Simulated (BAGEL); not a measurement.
# SiH2O (oxosilane) at HF/def2-TZVPP (density fitting with qzvpp-jkfit)

Aim: the energy change on altering one bond length of SiH2O (oxosilane) at HF/def2-TZVPP (density fitting with qzvpp-jkfit), from 2 runs. 

The calculation is run with BAGEL 1.2.2.

1 further run of the same task is left out (set aside as unsound or not needed). Runs told in other sessions of the task aren't counted.

## 1. The molecule

The species is SiH2O (4 atoms), meant as a singlet with charge 0. SMILES: `O=[SiH2]`. Geometry: relaxed at PBE0-D4/def2-TZVP.

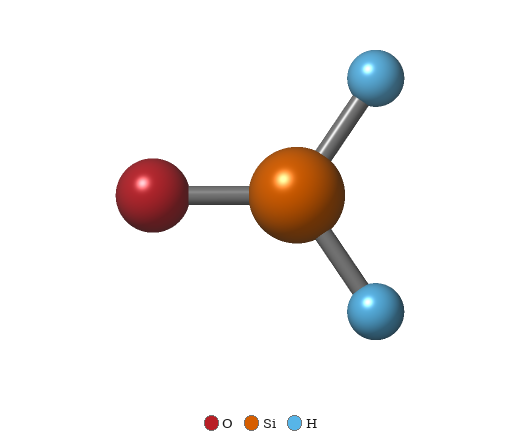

The structure, seen from a chosen angle (oxygen red, silicon orange, hydrogen blue).

## 2. A single-point energy at HF/def2-TZVPP (density fitting with qzvpp-jkfit)

File hf.json:

```json
{ "bagel": [

{
  "title": "molecule",
  "basis": "tzvpp",
  "df_basis": "qzvpp-jkfit",
  "angstrom": true,
  "geometry": [
    { "atom": "O", "xyz": [   -0.283200,    0.413500,    1.469500 ] },
    { "atom": "Si", "xyz": [   -0.006700,    0.009800,    0.034900 ] },
    { "atom": "H", "xyz": [    0.439900,   -1.346000,   -0.376200 ] },
    { "atom": "H", "xyz": [   -0.150000,    0.922700,   -1.128300 ] }
  ]
},
{ "title": "hf", "charge": 0 },
{ "title": "print", "file": "orbitals.molden", "orbitals": true }

]}
```

The run is started by

```
$ BAGEL_NUM_THREADS=1 BAGEL hf.json > hf.out
```

The program printed:

```text
* using 1 threads per process

  ===============================================================
  ===============================================================

  *** Geometry ***

  { "atom" : "O", "xyz" : [     -0.535170,      0.781402,      2.776953 ] },
  { "atom" : "Si", "xyz" : [     -0.012661,      0.018519,      0.065951 ] },
  { "atom" : "H", "xyz" : [      0.831291,     -2.543571,     -0.710915 ] },
  { "atom" : "H", "xyz" : [     -0.283459,      1.743650,     -2.132178 ] },

  Number of auxiliary basis functions:      241

  Since a DF basis is specified, we compute 2- and 3-index integrals:
    o Being stored without compression. Storage requirement is 0.020 GB

  Number of basis functions:      101
  Number of electrons      :       24

    * METHOD: MOLECULE                             0.08

  *** RHF ***

  === Nuclear Repulsion ===
    52.4847899944

      * DIIS with orbital gradients will be used.

  === RHF iteration (tzvpp) ===
      0       -364.66730802          0.02961725           0.02
      1       -364.60978572          0.03429278           0.02
      2       -364.98367769          0.00190907           0.02
      3       -364.98571134          0.00039696           0.02
      4       -364.98581015          0.00008786           0.02
      5       -364.98581799          0.00003684           0.02
      6       -364.98581971          0.00001701           0.02
      7       -364.98582019          0.00000483           0.02
      8       -364.98582021          0.00000165           0.02
      9       -364.98582021          0.00000056           0.02
     10       -364.98582021          0.00000015           0.02
     11       -364.98582021          0.00000004           0.02
     12       -364.98582021          0.00000001           0.02
     13       -364.98582021          0.00000000           0.02
    * SCF iteration converged.

    * Permanent dipole moment:
           (   -0.314498,     0.459173,     1.631503) a.u.

    * METHOD: HF                                   0.42

    * METHOD: PRINT                                0.03

  ===============================================================
```

Wall time 0.67 s (1 thread of Arm Neoverse V1, shared host).

## 3. The distorted shape at the same level

File hf.json:

```json
{ "bagel": [

{
  "title": "molecule",
  "basis": "tzvpp",
  "df_basis": "qzvpp-jkfit",
  "angstrom": true,
  "geometry": [
    { "atom": "O", "xyz": [   -0.168565,   -0.316790,    2.400022 ] },
    { "atom": "Si", "xyz": [    0.107935,   -0.720490,    0.965422 ] },
    { "atom": "H", "xyz": [    0.554535,   -2.076290,    0.554322 ] },
    { "atom": "H", "xyz": [   -0.150000,    0.922700,   -1.128300 ] }
  ]
},
{
  "title": "hf"
},
{
  "title": "print",
  "file": "orbitals.molden",
  "orbitals": true
}

]}
```

The run is started by

```
$ BAGEL_NUM_THREADS=1 BAGEL hf.json > hf.out
```

The program printed:

```text
* using 1 threads per process

  ===============================================================
  ===============================================================

  *** Geometry ***

  { "atom" : "O", "xyz" : [     -0.318542,     -0.598646,      4.535384 ] },
  { "atom" : "Si", "xyz" : [      0.203968,     -1.361529,      1.824383 ] },
  { "atom" : "H", "xyz" : [      1.047919,     -3.923619,      1.047517 ] },
  { "atom" : "H", "xyz" : [     -0.283459,      1.743650,     -2.132178 ] },

  Number of auxiliary basis functions:      241

  Since a DF basis is specified, we compute 2- and 3-index integrals:
    o Being stored without compression. Storage requirement is 0.020 GB

  Number of basis functions:      101
  Number of electrons      :       24

    * METHOD: MOLECULE                             0.08

  *** RHF ***

  === Nuclear Repulsion ===
    49.7390741175

      * DIIS with orbital gradients will be used.

  === RHF iteration (tzvpp) ===
      0       -364.51328709          0.02962173           0.02
      1       -364.28744042          0.04078930           0.02
      2       -364.83812753          0.00220390           0.02
      3       -364.84157717          0.00062298           0.02
      4       -364.84190236          0.00016377           0.02
      5       -364.84193348          0.00006972           0.02
      6       -364.84194104          0.00003452           0.02
      7       -364.84194332          0.00000988           0.02
      8       -364.84194349          0.00000235           0.02
      9       -364.84194350          0.00000112           0.02
     10       -364.84194350          0.00000046           0.02
     11       -364.84194350          0.00000011           0.02
     12       -364.84194350          0.00000004           0.02
     13       -364.84194350          0.00000002           0.02
     14       -364.84194350          0.00000001           0.02
    * SCF iteration converged.

    * Permanent dipole moment:
           (   -0.395634,     0.961187,     1.013357) a.u.

    * METHOD: HF                                   0.43

    * METHOD: PRINT                                0.03

  ===============================================================
```

Run time: 0.67 s. Hardware: 1 thread of Arm Neoverse V1, shared host.

## 4. Results

At HF/def2-TZVPP (density fitting with qzvpp-jkfit):

| quantity | value |
| --- | --- |
| first shape: total energy | -364.98582 Eh |
| first shape: dipole moment | 4.38 D |
| first shape: HOMO energy | -12.06 eV |
| first shape: LUMO energy | 0.97 eV |
| first shape: HOMO–LUMO gap | 13.02 eV |
| distorted shape: total energy | -364.84194 Eh |
| distorted shape: dipole moment | 3.69 D |
| distorted shape: HOMO energy | -9.96 eV |
| distorted shape: LUMO energy | -0.70 eV |
| distorted shape: HOMO–LUMO gap | 9.27 eV |
| energy change with the Si2–H4 bond stretched from 1.486 to 2.674 Å | 3.915 eV |

**Reading.** One bond (distorted shape) is far stretched, which a spin-restricted single reference describes badly; a broken-symmetry solution may lie lower. With the Si2–H4 bond stretched from 1.486 to 2.674 Å the energy rises by 3.92 eV (90 kcal/mol). The first shape isn't relaxed at this level, so the change isn't measured from a minimum. A restricted reference can't describe the breaking bond well at this length.
